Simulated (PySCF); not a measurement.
**C7H7O2 (SMILES [CH2]C1=C(C=C)[C@H]1OC=O) (doublet): density, localisation and related maps**

Input

```
{"job": {"kind": "epr", "basis": "pcH-1"}, "charge": 0, "multiplicity": 2}
C      0.490706     2.564356     0.777210
C      0.186697     1.287616     0.547142
C     -0.722307     0.258700     0.368315
C     -2.019359    -0.209750     0.234001
C     -2.319474    -1.491127    -0.088406
C      0.714304    -0.074122     0.244796
O      1.231655    -0.319306    -1.068753
C      2.266977    -1.121451    -1.180614
O      2.843964    -1.695676    -0.302936
H     -0.277116     3.288839     0.989115
H      1.510671     2.907499     0.763817
H     -2.814863     0.505106     0.407989
H     -1.542232    -2.215515    -0.260527
H     -3.337031    -1.823080    -0.186506
H      1.243443    -0.658342     0.993336
H      2.536368    -1.194803    -2.249389
```

Run with:

```sh
OMP_NUM_THREADS=1 python probes_run.py task.json out
```

Geometry: GFN2-xTB.

Computed with UKS B3LYP, pcH-1 on C H O, non-relativistic, mean-field spin-orbit, GIAO in PySCF.

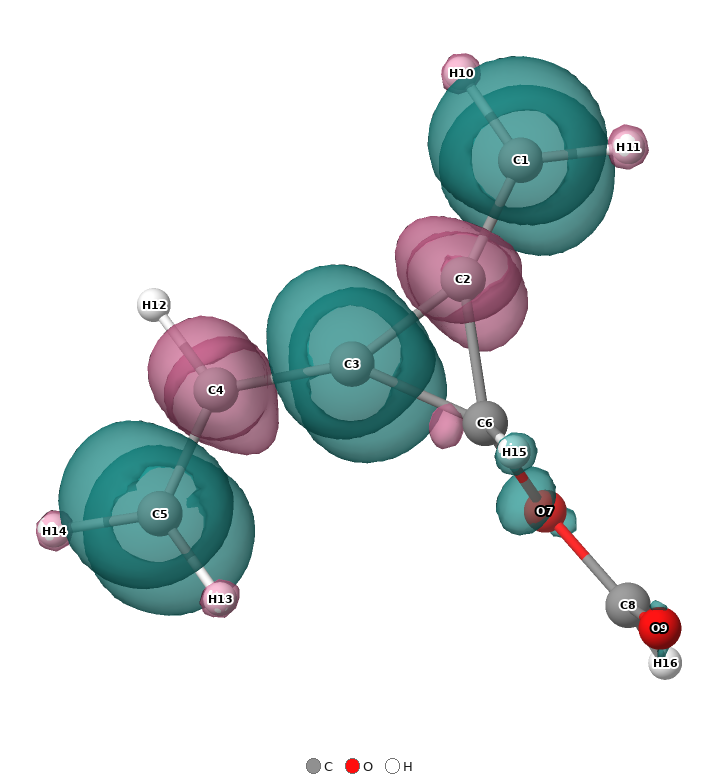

Figure 1. Isosurfaces of the spin density at +0.02 (teal) and −0.02 e/Å³ (pink), seen across its widest extent.

Q: Which atoms carry the spin?

A: The unpaired spin (1 electron) lies mostly on C1 (about 0.3), C5 (about 0.3) and C3 (about 0.3), in electrons by Hirshfeld's partition.

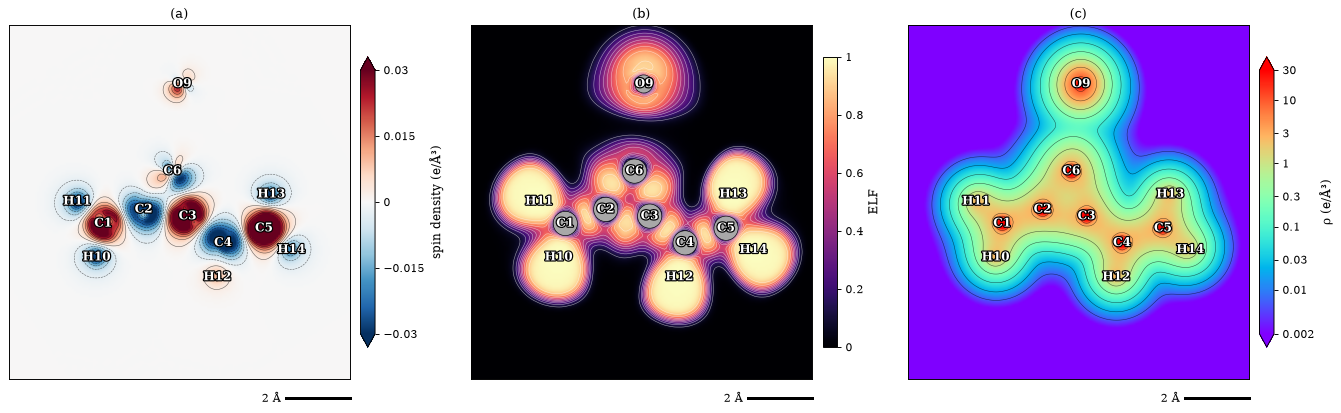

Figure 2. (a) spin density; (b) ELF; (c) electron density on the plane of atoms C2, C6 and C3. Grey discs cover the atomic cores in the ELF map.

Q: Interpret the plot.

A: Atoms in the plane: C, O and H. C–C (1.33 Å): the density is about 2.3 e/Å³ at the midpoint; the ELF peaks at about 0.95 between the atoms: a multiple bond. C–H (1.07 Å): ρ at the midpoint is about 2.1 e/Å³; the ELF climbs to about 1 towards the hydrogen, as it does in any bond to H: an ordinary covalent bond to hydrogen. C–C (1.38 Å): the density is about 2 e/Å³ at the midpoint; the ELF peaks at about 0.85 between the atoms; localised, covalent bonding. C–C (1.48 Å): the density is about 1.7 e/Å³ at the midpoint; the ELF peaks at about 0.85 between the atoms (localised, covalent bonding). The ELF also peaks beside O9, away from the bonds: non-bonding electrons, paired or unpaired.

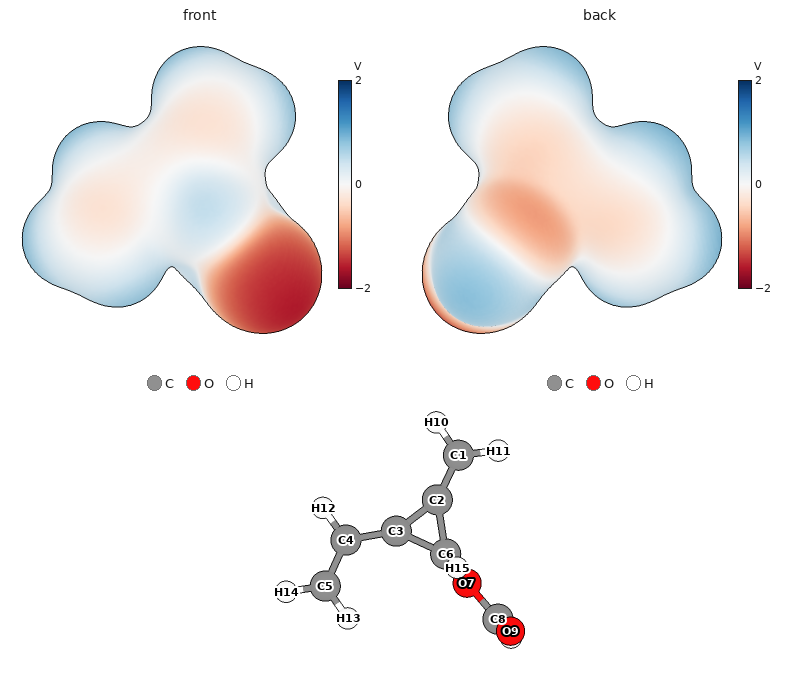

Figure 3. The electrostatic potential painted on the density surface at 0.001 e/bohr³, seen from the front and from behind; the colour scale runs from red (negative) to blue (positive). The bare structure is drawn below in the same view.

Q: Where is the surface potential most negative and most positive?

A: The most negative region (about −1.6 V, or −37 kcal/mol for a unit charge) lies over O9, the most positive (about +0.9 V, or +21 kcal/mol for a unit charge) over H10, H12, H14 and H16. O9 is a likely acceptor of a hydrogen bond.

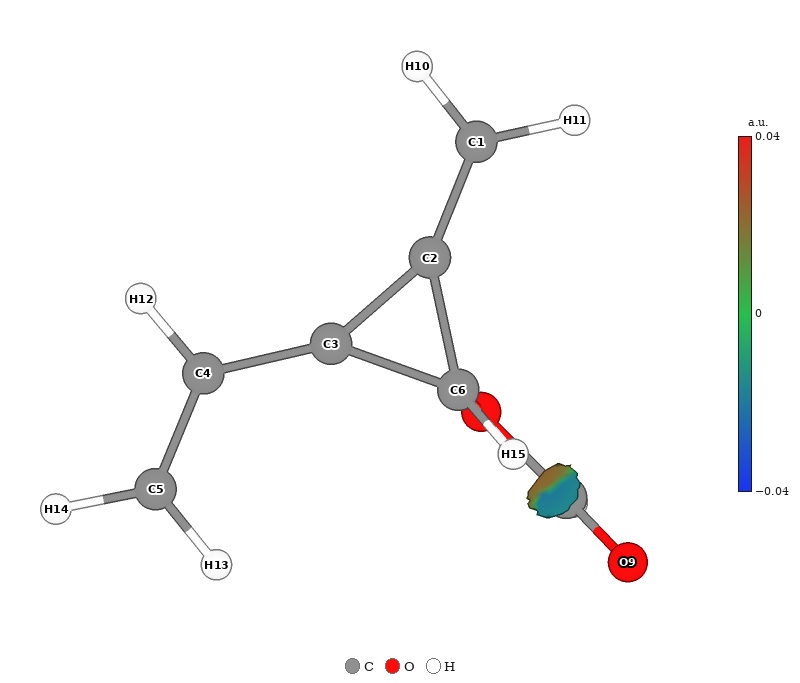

Figure 4. Non-covalent interaction (NCI) plot: the surface where the reduced density gradient is 0.4, for densities under 0.05 a.u., coloured by sign(λ₂)ρ; seen at a tilt.

Q: Which non-covalent interactions does the plot reveal?

A: Between H15 and C6 on one side and O9 and C8 on the other: a weak contact, attractive (blue-green) on one side and crowded (olive to red) on the other.

Cost: the PySCF run behind this (16 atoms in its input) took 88 s of wall time on one thread of Arm Neoverse V1, with a peak memory of 1.1 GiB. The host was shared, so the time is rough.
